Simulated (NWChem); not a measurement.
# Energy and gradient calculation, with input and output: C$_{3}$H$_{4}$Zn

- system: C$_{3}$H$_{4}$Zn
- method: HF/STO-3G, RHF (NWChem 7.3.0)

The run did not end well. The geometry comes from this level: PBE0-D4/def2-TZVP.

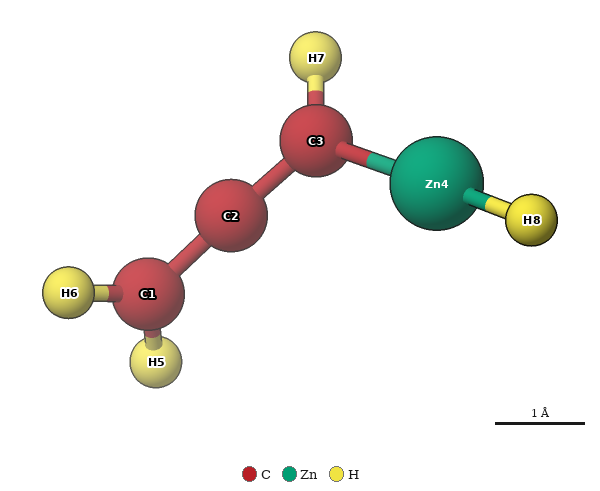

The structure (ball-and-stick view, seen at a tilt; atoms are numbered from 1 in the order of the input). Sticks mark near contacts. Bond lengths as drawn: C–C 1.30 to 1.31 Å, C–H 1.08 to 1.09 Å, C–Zn 1.93 Å and H–Zn 1.54 Å.

**Input file**
```
start mymol
title "C3H4Zn hf"
memory total 2200 mb

geometry units angstroms noautosym nocenter noautoz
 C       -0.484500       1.665700      -0.284000
 C        0.232700       0.589900      -0.102400
 C        0.894300      -0.512800       0.084000
 Zn      -0.112400      -2.130600       0.366600
 H       -0.788000       1.975300      -1.278000
 H       -0.779800       2.289800       0.552200
 H        1.981900      -0.474300       0.072600
 H       -0.944100      -3.402800       0.589100
end

basis spherical bse
 * library STO-3G
end

scf
 thresh 1e-08
 maxiter 80
 print low
end

task scf gradient
```

Run on 1 thread of Intel Xeon (Sapphire Rapids), 16 GiB of memory available, shared host.

Launch command:
```bash
nwchem mymol.nw > mymol.out
```

**The program's output**
```
Northwest Computational Chemistry Package (NWChem) 7.3.0
             --------------------------------------------------------

           Job information
           ---------------

    nwchem branch   = 7.3.0
    use scalapack   = T
    input           = mymol.nw
    prefix          = mymol.
    data base       = ./mymol.db
    status          = startup
    nproc           =        1

           Memory information
           ------------------

    heap     =     72089596 doubles =      550.0 Mbytes
    stack    =     72089601 doubles =      550.0 Mbytes
    global   =    144179200 doubles =     1100.0 Mbytes (distinct from heap & stack)
    total    =    288358397 doubles =     2200.0 Mbytes
    verify   = yes
    hardfail = no

           Directory information
           ---------------------

  0 permanent = .
  0 scratch   = .

                                NWChem Input Module
                                -------------------

                                     C3H4Zn hf
                                     ---------

 Scaling coordinates for geometry "geometry" by  1.889725989
 (inverse scale =  0.529177249)

                             Geometry "geometry" -> ""
                             -------------------------

 Output coordinates in angstroms (scale by  1.889725989 to convert to a.u.)

  No.       Tag          Charge          X              Y              Z
 ---- ---------------- ---------- -------------- -------------- --------------
    1 C                    6.0000    -0.48450000     1.66570000    -0.28400000
    2 C                    6.0000     0.23270000     0.58990000    -0.10240000
    3 C                    6.0000     0.89430000    -0.51280000     0.08400000
    4 Zn                  30.0000    -0.11240000    -2.13060000     0.36660000
    5 H                    1.0000    -0.78800000     1.97530000    -1.27800000
    6 H                    1.0000    -0.77980000     2.28980000     0.55220000
    7 H                    1.0000     1.98190000    -0.47430000     0.07260000
    8 H                    1.0000    -0.94410000    -3.40280000     0.58910000

      Atomic Mass
      -----------

      C                 12.000000
      Zn                63.929100
      H                  1.007825

 Effective nuclear repulsion energy (a.u.)     187.6168719387

            Nuclear Dipole moment (a.u.)
            ----------------------------
        X                 Y               Z
 ---------------- ---------------- ----------------
    -0.0888171215  -100.2938053371    17.2333561529

            XYZ format geometry
            -------------------
     8
 geometry
 C                    -0.48450000     1.66570000    -0.28400000
 C                     0.23270000     0.58990000    -0.10240000
 C                     0.89430000    -0.51280000     0.08400000
 Zn                   -0.11240000    -2.13060000     0.36660000
 H                    -0.78800000     1.97530000    -1.27800000
 H                    -0.77980000     2.28980000     0.55220000
 H                     1.98190000    -0.47430000     0.07260000
 H                    -0.94410000    -3.40280000     0.58910000

 ==============================================================================
                                internuclear distances
 ------------------------------------------------------------------------------
       center one      |      center two      | atomic units |  angstroms
 ------------------------------------------------------------------------------
    2 C                |   1 C                |     2.46730  |     1.30564
    3 C                |   2 C                |     2.45549  |     1.29939
    4 Zn               |   3 C                |     3.64016  |     1.92629
    5 H                |   1 C                |     2.04929  |     1.08444
    6 H                |   1 C                |     2.04923  |     1.08440
    7 H                |   3 C                |     2.05667  |     1.08834
    8 H                |   4 Zn               |     2.90288  |     1.53614
 ------------------------------------------------------------------------------
                         number of included internuclear distances:          7
 ==============================================================================

 ==============================================================================
                                 internuclear angles
 ------------------------------------------------------------------------------
        center 1       |       center 2       |       center 3       |  degrees
 ------------------------------------------------------------------------------
    2 C                |   1 C                |   5 H                |   121.10
    2 C                |   1 C                |   6 H                |   121.10
    5 H                |   1 C                |   6 H                |   117.79
    1 C                |   2 C                |   3 C                |   177.29
    2 C                |   3 C                |   4 Zn               |   117.88
    2 C                |   3 C                |   7 H                |   118.51
    4 Zn               |   3 C                |   7 H                |   123.61
    3 C                |   4 Zn               |   8 H                |   178.73
 ------------------------------------------------------------------------------
                            number of included internuclear angles:          8
 ==============================================================================

 Summary of "ao basis" -> "" (spherical)
 ------------------------------------------------------------------------------
       Tag                 Description            Shells   Functions and Types
 ---------------- ------------------------------  ------  ---------------------
 *                           STO-3G                   on all atoms

                      Basis "ao basis" -> "ao basis" (spherical)
                      -----
  [basis functions not shown]

 Summary of "ao basis" -> "ao basis" (spherical)
 ------------------------------------------------------------------------------
       Tag                 Description            Shells   Functions and Types
 ---------------- ------------------------------  ------  ---------------------
 C                           STO-3G                  3        5   2s1p
 Zn                          STO-3G                  8       18   4s3p1d
 H                           STO-3G                  1        1   1s

                                 NWChem SCF Module
                                 -----------------

                                     C3H4Zn hf

  ao basis        = "ao basis"
  functions       =    37
  atoms           =     8
  closed shells   =    26
  open shells     =     0
  charge          =   0.00
  wavefunction    = RHF
  input vectors   = atomic
  output vectors  = ./mymol.movecs
  use symmetry    = F
  symmetry adapt  = F

 Forming initial guess at       0.0s

 Starting SCF solution at       0.1s

  ga_iter_lsolve: convergence stagnant ... aborting solve

      Calculation failed to converge
      ------------------------------

       Final RHF  results
       ------------------

         Total SCF energy =  -1871.573959586700
      One-electron energy =  -2976.932257475453
      Two-electron energy =    917.741425950018
 Nuclear repulsion energy =    187.616871938735

        Time for solution =     24.3s

 ------------------------------------------------------------------------
 scf_gradient: scf energy failed                   0
 ------------------------------------------------------------------------
 ------------------------------------------------------------------------
  current input line :
    26: task scf gradient
 ------------------------------------------------------------------------
 ------------------------------------------------------------------------
 This type of error is most commonly associated with calculations not reaching convergence criteria
 ------------------------------------------------------------------------

0:scf_gradient: scf energy failed:Received an Error in Communication
  Errorcode: -1
```

**Outcome**

- outcome: not converged
- basis functions: 37
- wall time: 25 s
- peak memory: 0.098 GiB

**What went wrong**

The run did not converge. Its last values are not results. Notes on the run: scf_gradient: scf energy failed.
